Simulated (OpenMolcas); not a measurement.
Excited-state calculation, with input and output: CH$_{3}$F$_{3}$Si (part 1 of 4)

The run: excited-state calculation of CH$_{3}$F$_{3}$Si. Method and program: CASPT2/ANO-S-VDZP (OpenMolcas 26.06).

The geometry comes from this level: PBE0-D4/def2-TZVP.

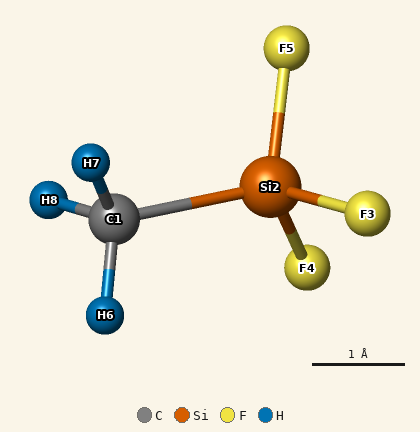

Fig. 1: The input geometry (ball-and-stick view, seen at a tilt; atoms are numbered from 1 in the order of the input). Bond lengths as drawn: C–H 1.09 Å, C–Si 1.83 Å and F–Si 1.58 Å.

The input
```
>>> EXPORT MOLCAS_PRINT=2
&GATEWAY
COORD
input.xyz
BASIS
ANO-S-VDZP
GROUP
NoSym
RICD
&SEWARD
&RASSCF
FILEORB
$CurrDir/step2.RasOrb
SPIN
1
NACTEL
2 0 0
INACTIVE
24
RAS2
2
CIROOT
3 3 1
ORBLISTING
Nothing
ORBAPPEAR
Compact
&CASPT2
MULTISTATE
all
IMAGINARY
0.2
&RASSI
NROFJOBIPHS
1 all
IPHNAMES
JOBMIX
EJOB
```

File input.xyz
```
8

C     -0.805300    -0.182700     0.524000
Si     0.702800     0.141500    -0.456400
F      1.973400    -0.547200     0.179200
F      0.569400    -0.403000    -1.932400
F      1.014000     1.686000    -0.557800
H     -1.002200    -1.255200     0.579500
H     -0.690300     0.199900     1.540100
H     -1.669800     0.303700     0.067900
```

Hardware: 1 thread of Intel Xeon (Sapphire Rapids), 64 GiB of memory available, shared host.

Launched with:
```bash
export MOLCAS_MEM=1860
pymolcas step3.inp > step3.log
```

Output
```
--- Start Module: gateway ---

                                              &GATEWAY

                       available to each process: 1.9 GB of memory, 1 thread

++    Symmetry information:
      ---------------------

                    Character Table for C1

                             E
                    a        1  x, y, xy, Rz, z, xz, Ry, yz, Rx, I
--

++    Basis set information:
      ----------------------

      Basis set label: C.ANO-S...3S2P1D.

      Electronic valence basis set:
      ------------------
      Associated Effective Charge   6.000000 au
      Associated Actual Charge      6.000000 au
      Nuclear Model: Point charge

      Shell  nPrim  nBasis  Cartesian Spherical Contaminant
         s      10       3        X
         p       6       2        X
         d       3       1                 X

      Basis set label: SI.ANO-S...4S3P1D.

      Electronic valence basis set:
      ------------------
      Associated Effective Charge  14.000000 au
      Associated Actual Charge     14.000000 au
      Nuclear Model: Point charge

      Shell  nPrim  nBasis  Cartesian Spherical Contaminant
         s      13       4        X
         p      10       3        X
         d       4       1                 X

      Basis set label: F.ANO-S...3S2P1D.

      Electronic valence basis set:
      ------------------
      Associated Effective Charge   9.000000 au
      Associated Actual Charge      9.000000 au
      Nuclear Model: Point charge

      Shell  nPrim  nBasis  Cartesian Spherical Contaminant
         s      10       3        X
         p       6       2        X
         d       3       1                 X

      Basis set label: H.ANO-S...2S1P.

      Electronic valence basis set:
      ------------------
      Associated Effective Charge   1.000000 au
      Associated Actual Charge      1.000000 au
      Nuclear Model: Point charge

      Shell  nPrim  nBasis  Cartesian Spherical Contaminant
         s       7       2        X
         p       3       1        X
--

++    Molecular structure info:
      -------------------------

                    ************************************************
                    **** Cartesian Coordinates / bohr, angstrom ****
                    ************************************************

     Center  Label                x              y              z                     x              y              z
        1      C1              -1.521796      -0.345253       0.990216             -0.805300      -0.182700       0.524000
        2      SI2              1.328100       0.267396      -0.862471              0.702800       0.141500      -0.456400
        3      F3               3.729186      -1.034058       0.338639              1.973400      -0.547200       0.179200
        4      F4               1.076010      -0.761560      -3.651707              0.569400      -0.403000      -1.932400
        5      F5               1.916182       3.186078      -1.054089              1.014000       1.686000      -0.557800
        6      H6              -1.893884      -2.371984       1.095096             -1.002200      -1.255200       0.579500
        7      H7              -1.304478       0.377756       2.910367             -0.690300       0.199900       1.540100
        8      H8              -3.155465       0.573910       0.128312             -1.669800       0.303700       0.067900

                    ***************************************
                    *    InterNuclear Distances / bohr    *
                    ***************************************

               1 C1            2 SI2           3 F3            4 F4            5 F5            6 H6
    1 C1       0.000000
    2 SI2      3.453939        0.000000
    3 F3       5.335899        2.983565        0.000000
    4 F4       5.335669        2.983645        4.799631        0.000000
    5 F5       5.335652        2.983499        4.799607        4.799724        0.000000
    6 H6       2.063271        4.602127        5.829338        5.826309        7.073023        0.000000
    7 H7       2.063237        4.601842        5.826214        7.072876        5.828914        3.347190
    8 H8       2.063156        4.601951        7.073062        5.829014        5.826071        3.347320

               7 H7            8 H8
    7 H7       0.000000
    8 H8       3.347306        0.000000

                    *******************************************
                    *    InterNuclear Distances / angstrom    *
                    *******************************************

               1 C1            2 SI2           3 F3            4 F4            5 F5            6 H6
    1 C1       0.000000
    2 SI2      1.827746        0.000000
    3 F3       2.823636        1.578835        0.000000
    4 F4       2.823514        1.578877        2.539855        0.000000
    5 F5       2.823506        1.578799        2.539842        2.539905        0.000000
    6 H6       1.091836        2.435341        3.084753        3.083150        3.742883        0.000000
    7 H7       1.091818        2.435190        3.083100        3.742805        3.084529        1.771257
    8 H8       1.091775        2.435247        3.742903        3.084581        3.083024        1.771325

               7 H7            8 H8
    7 H7       0.000000
    8 H8       1.771318        0.000000

                    **************************************
                    *    Valence Bond Angles / degree    *
                    **************************************
                          Atom centers                 Phi
                      6 H6       1 C1       7 H7       108.42
                      6 H6       1 C1       8 H8       108.42
                      7 H7       1 C1       8 H8       108.43
                      3 F3       2 SI2      4 F4       107.09
                      3 F3       2 SI2      5 F5       107.10
                      4 F4       2 SI2      5 F5       107.10
--

            Nuclear Potential Energy            263.83440347 au

--- Stop Module: gateway /rc=_RC_ALL_IS_WELL_ ---

--- Start Module: seward ---

                                              &SEWARD

                       available to each process: 1.9 GB of memory, 1 thread

               SEWARD will generate:
                  Multipole Moment integrals up to order  2
                  Kinetic Energy integrals
                  Nuclear Attraction integrals (point charge)
                  One-Electron Hamiltonian integrals
                  Velocity integrals
                  Orbital angular momentum around (  1.4019   0.2832  -0.9105 )
                  Velocity quadrupole around (  1.4019   0.2832  -0.9105 )
                  RI decomposed two-electron repulsion integrals stored Cholesky style
                   - acCD auxiliary basis
                   - CD Threshold:   1.00E-04

                   Integrals are discarded if absolute value <: 1.00E-14
                   Integral cutoff threshold is set to       <: 1.00E-16

            Nuclear Potential Energy            263.83440347 au

      Basis set specifications :
      Symmetry species         a
      Basis functions           89

--- Stop Module: seward /rc=_RC_ALL_IS_WELL_ ---
--- Module seward spent 1 second ---

--- Start Module: rasscf ---

                                              &RASSCF

                       available to each process: 1.9 GB of memory, 1 thread

      Header of the ONEINT file:
      --------------------------

      OrdInt status: non-squared

      Cartesian coordinates in angstrom:
      -----------------------------------------------------
      No.  Label        X            Y            Z
      -----------------------------------------------------
       1   C1        -0.80530000  -0.18270000   0.52400000
       2   SI2        0.70280000   0.14150000  -0.45640000
       3   F3         1.97340000  -0.54720000   0.17920000
       4   F4         0.56940000  -0.40300000  -1.93240000
       5   F5         1.01400000   1.68600000  -0.55780000
       6   H6        -1.00220000  -1.25520000   0.57950000
       7   H7        -0.69030000   0.19990000   1.54010000
       8   H8        -1.66980000   0.30370000   0.06790000
      -----------------------------------------------------
      Nuclear repulsion energy =  263.83440347

++    Wave function specifications:
      -----------------------------

      Number of closed shell electrons          48
      Number of electrons in active shells       2
      Max number of holes in RAS1 space          0
      Max nr of electrons in RAS3 space          0
      Number of inactive orbitals               24
      Number of active orbitals                  2
      Number of secondary orbitals              63
      Spin quantum number                      0.0
      State symmetry                             1
--

++    Orbital specifications:
      -----------------------

      Symmetry species                           1
                                                 a
      Frozen orbitals                            0
      Inactive orbitals                         24
      Active orbitals                            2
      RAS1 orbitals                              0
      RAS2 orbitals                              2
      RAS3 orbitals                              0
      Secondary orbitals                        63
      Deleted orbitals                           0
      Number of basis functions                 89
--

++    CI expansion specifications:
      ----------------------------

      Number of CSFs                             3
      Number of spin combinations                3
      Number of determinants                     4
      Number of root(s) required                 3
      Root chosen for geometry opt.              3
      CI roots used                              1     2     3
      weights                                0.333 0.333 0.333
      highest root included in the CI            3
      max. size of the explicit Hamiltonian      3
--

++    Optimization specifications:
      ----------------------------

      RASSCF algorithm: LK RI/DF
      Maximum number of macro iterations       200
      Maximum number of SX iterations          100
      Threshold for RASSCF energy            1.000E-08
      Threshold for max MO rotation          1.000E-01
      Threshold for max BLB element          1.000E-04
      Level shift parameter                  5.000E-01
      Make Quasi-Newton update
--

      The MO-coefficients are taken from the file:
      step2.RasOrb
      Title: RASSCF average (pseudo-natural) orbitals

      Total molecular charge    0.00

      ************************************************************************************************************************
      *                                            Wave function control section                                             *
      ************************************************************************************************************************

                                         RASSCF iterations: Energy and convergence statistics
                                         ----------------------------------------------------

          iter iter root      energy       change     param      element    value   shift minimum  type update hh:mm:ss
 Nr of preliminary CI iterations:   1
        1   1    3    0  -626.70222695    0.00E+00   4.84E-06   15  29 1 -3.69E-06   0.19   0.00    SX    NO    0:00:00
        2   1    3    0  -626.70222695   -2.17E-10   4.44E-06   26  31 1 -3.08E-06   0.19   0.00    SX    NO    0:00:00
        3   1    3    0  -626.70222695   -1.36E-10   4.24E-06   26  31 1 -2.93E-06   0.19   0.00    SX    NO    0:00:00
        4   1    3    0  -626.70222695   -1.10E-10   3.97E-06   26  31 1 -2.75E-06   0.19   0.00    SX    NO    0:00:00
      Convergence after  4 iterations
        5   1    3    0  -626.70222695   -9.29E-11   3.97E-06   26  31 1 -2.60E-06   0.19   0.00    SX    NO    0:00:00

      ************************************************************************************************************************
                                                      Wave function printout:
                       occupation of active orbitals, and spin coupling of open shells (u,d: Spin up or down)
      ************************************************************************************************************************

      Note: transformation to natural orbitals
      has been made, which may change the order of the CSFs.

      printout of CI-coefficients larger than  0.05 for root  1
      energy=    -627.130848
      conf/sym  11     Coeff  Weight
             1  20   0.88286 0.77945
             2  ud  -0.45786 0.20964
             3  02   0.10447 0.01091

      printout of CI-coefficients larger than  0.05 for root  2
      energy=    -626.742309
      conf/sym  11     Coeff  Weight
             1  20   0.45125 0.20363
             2  ud   0.76544 0.58590
             3  02  -0.45877 0.21047

      printout of CI-coefficients larger than  0.05 for root  3
      energy=    -626.233525
      conf/sym  11     Coeff  Weight
             1  20   0.13008 0.01692
             2  ud   0.45218 0.20446
             3  02   0.88239 0.77861

      Natural orbitals and occupation numbers for root  1
      sym 1:   1.999683   0.000317

      Natural orbitals and occupation numbers for root  2
      sym 1:   0.989366   1.010634

      Natural orbitals and occupation numbers for root  3
      sym 1:   0.000315   1.999685

      ************************************************************************************************************************
      *                                                    Final results                                                     *
      ************************************************************************************************************************

++    Final optimization conditions:
      ------------------------------

      Average CI energy                            -626.70222695
      RASSCF energy for state  3                   -626.23352470
      Super-CI energy                                -0.00000000
      RASSCF energy change                           -0.00000000
      Max change in MO coefficients              -4.912E-06
      Max non-diagonal density matrix element     3.971E-06
      Maximum BLB matrix element                 -2.600E-06
      (orbital pair  26,  31 in symmetry   1)
      Norm of electronic gradient            2.487E-01
--

      Final state energy(ies):
      ------------------------

::    RASSCF root number  1 Total energy:   -627.13084752
::    RASSCF root number  2 Total energy:   -626.74230865
::    RASSCF root number  3 Total energy:   -626.23352470
      Von Neumann Entropy (Root   1) =  0.00223

      Mulliken population analysis for root number:  1
      -----------------------------------------------

++    Molecular charges:
      ------------------

      Mulliken charges per centre
      ---------------------------

                C1      SI2     F3      F4      F5      H6      H7      H8
      Total    6.1521 12.7449  9.4552  9.4553  9.4552  0.9124  0.9124  0.9124

      N-E     -0.1521  1.2551 -0.4552 -0.4553 -0.4552  0.0876  0.0876  0.0876

      Total electronic charge=   50.000000

      Total            charge=   -0.000000
--

      Expectation values of various properties for root number:  1
      -----------------------------------------------------------

++    Molecular properties:
      ---------------------
```

Timing: the OpenMolcas run behind this (8 atoms in its input) needed 9.3 s (wall time) on one thread of Intel Xeon Platinum 8488C (Sapphire Rapids). The machine was shared with other jobs.
